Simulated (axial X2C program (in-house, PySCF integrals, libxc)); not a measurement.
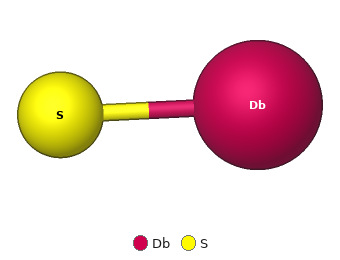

The molecule at the reference distance of 2.247 Å.

## DbS⁻: relativistic diatomic calculation

DbS⁻, single determinant with Ω = 2. Level asked for: HF, two-component X2C with atomic mean-field Coulomb and Gaunt terms, Db dyall-acv3z, S dyall-av3z (cores contracted) (axial X2C program (in-house, PySCF integrals, libxc)).

**Input**
```
{"zs": [105, 16], "q": -1, "bas": ["dyall-acv3z", "dyall-av3z"], "levels": ["PBE0", "HF", "BHandHLYP"], "cc": true, "r0": 2.3, "thr": -1.0, "nmax": 90, "npts": 10, "nst": 2, "ntry": 6}
```

The line is the task of a batch: nuclear charges, charge, bases, the levels to run, a first guess of the distance and further settings. This report covers HF with spin-orbit coupling. The log is that of the reference distance 2.247 Å.

Launched within a batch (the task file carries these settings):
```bash
python <driver script> task.json out
```

**The program's output**
```
two-component X2C + atomic mean field  HF
basis functions 293  fitting functions 1332  grid points 5079
iter        total energy     max residual
   1     -40029.632069267     2.81e+00
   2     -40029.690157335     1.79e-02
   3     -40029.692706404     1.23e-01
   4     -40029.693550337     3.65e-02
   5     -40029.693731457     1.30e-02
   6     -40029.693807594     2.10e-02
   7     -40029.693843996     5.24e-03
   8     -40029.693863850     5.77e-03
   9     -40029.693868661     3.61e-03
  10     -40029.693871784     1.80e-04
  11     -40029.693872657     8.02e-04
  12     -40029.693872840     4.01e-04
  13     -40029.693872932     9.96e-05
  14     -40029.693872969     1.95e-04
  15     -40029.693872988     1.02e-04
  16     -40029.693872994     6.85e-06
  17     -40029.693872995     1.97e-05
  18     -40029.693872995     1.16e-05
  19     -40029.693872996     1.30e-06
converged
one-electron -54822.62449400  Coulomb 15090.52625518  exact exchange -643.94447290  xc functional 0.00000000  nuclear repulsion 395.64651284  atomic mean-field constant -49.29767411
```

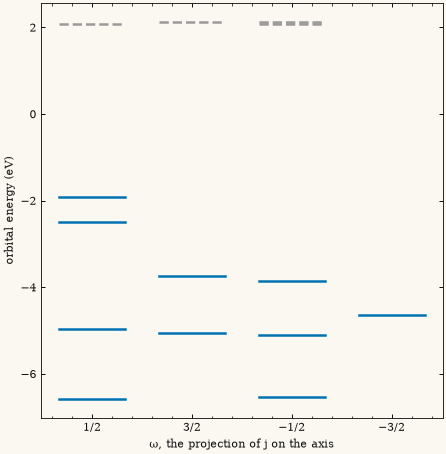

Orbital energies near the frontier at 2.25 Å, filled (solid) and empty (dashed). The highest filled spinor (1/2; 38 % Db s, 34 % Db d) lies at −1.91 eV, the lowest empty one (−1/2; 98 % Db p) at 2.07 eV.

**What the run reported**

- outcome: not converged in a step after the SCF shown
- hardware: 1 thread of INTEL XEON PLATINUM @ 2.10GHz (Emerald Rapids), 24 GiB of memory available, shared host
- wall time: 2.5 s
- peak memory: 0.85 GiB

**What went wrong**

The SCF whose log is shown converged, but a later step did not. The run therefore gave no full result. Hartree–Fock lacks correlation, so it usually binds too weakly.
